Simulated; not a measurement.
**Te$_{2}$Pt (slab): density, localisation and related maps**

The calculation's input:

```
crystal:
  lattice:
    - [3.9737190961, 0.0, 0.0]
    - [-1.9868595481, 3.4413416847, 0.0]
    - [0.0, 0.0, 23.1325104384]
  atoms:
    - { symbol: Pt, position: [0.0, 0.0, 0.2554036504] }
    - { symbol: Te, position: [0.3333333333, 0.6666666667, 0.3162758853] }
    - { symbol: Te, position: [0.6666666667, 0.3333333333, 0.1945314155] }
    - { symbol: Pt, position: [0.1111111111, -0.1111111111, 0.5643305712] }
    - { symbol: Te, position: [0.4444444444, 0.5555555556, 0.6252028061] }
    - { symbol: Te, position: [0.7777777778, 0.2222222222, 0.5034583363] }
basis:
  ecutwfc: 420
kpoints:
  mp_grid: { grid: [9, 9, 1] }
hamiltonian:
  xc: pbe
  pseudopotentials: { kind: paw, paw: { folder: soft_1 } }
  dispersion: d3bj
scf:
  occupations: { method: gaussian, width: 0.05 }
output:
  forces: true
  eigenvalues: true
  write_density: true
  write_potential: true
  elf: true
  volumetric_format: npy
efield:
  axis: 3
  dipole_correction: true
  ramp_width: 0.04
```

Command:

```sh
dft run input.yaml --threads 2 --pin off --max-ram 6144MiB --backend cpu --events-out ev --progress --plain --runs-dir out
```

A point of a scan over the structure, not its minimum; PAW files of the earlier set (soft_1).

All numbers below come from DFT PBE+D3(BJ), scalar-relativistic, plane waves, PAW.

Core electrons are frozen (PAW), and the valence fields are smoothed inside the atomic spheres.

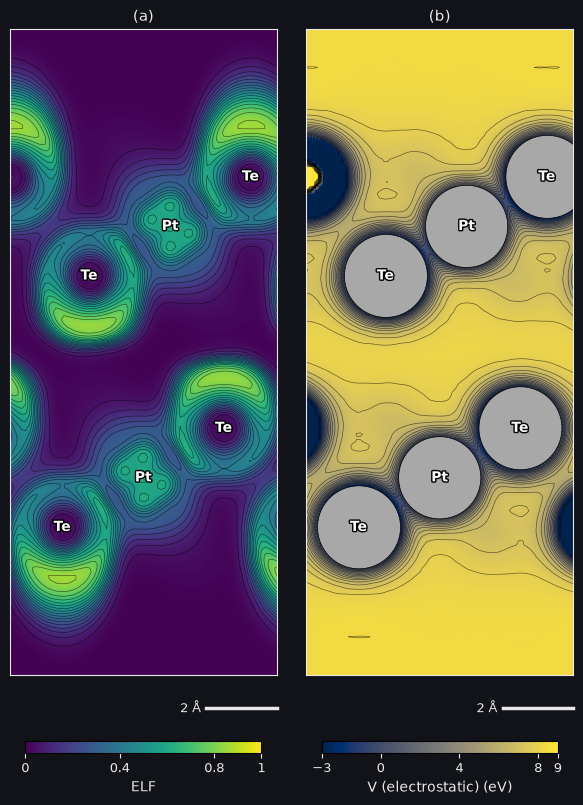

Figure 1. (a) electron localisation function; (b) electrostatic potential energy of an electron on the (110) plane of the calculation cell, a cut from vacuum to vacuum. Grey discs cover the atomic cores in the potential map.

Question: Interpret the plot.

Answer: Atoms in the plane: Pt and Te. Te–Pt (2.69 Å): the ELF is about 0.55 at the midpoint. The features right at Pt lie inside the PAW spheres, where the map follows smoothed inner orbitals and isn't to be read closely. Outside the cores the potential energy rises away from the atoms and is highest in the vacuum; its zero is arbitrary.

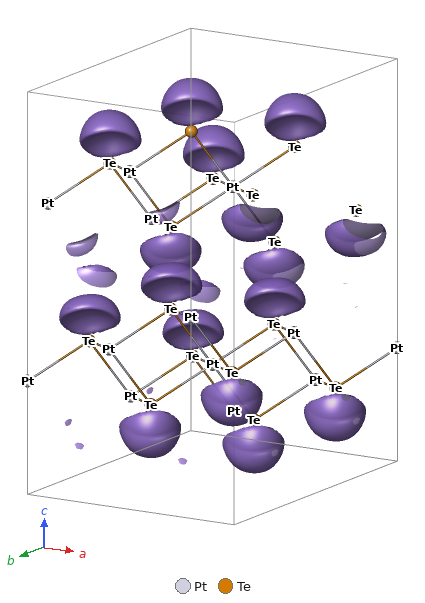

Figure 2. Isosurface of the ELF at 0.7 (purple), seen at an oblique angle. Only the valence region is drawn (cores and ρ < 0.01 e/Å³ removed). Sticks mark near contacts.

Question: Describe the localisation domains.

Answer: The ELF exceeds this value in four lobes on Te, pointing away from the bonds (lone pairs), counted in one cell of 6 atoms. Counts are for one cell; the picture repeats the cell along the surface.

Question: Metal or insulator at this level of theory?

Answer: It is gapped, with a Kohn–Sham gap of 0.56 eV on the k-point mesh (the band edges may lie off the mesh, which would make the gap smaller).

Timing: the PBE+D3(BJ) single point behind this (6 atoms in its input) took 11 s (wall time) on 2 threads of AMD EPYC 9R45 (Zen 5), with a peak memory of 0.76 GiB. The host was shared, and the program was a development build.
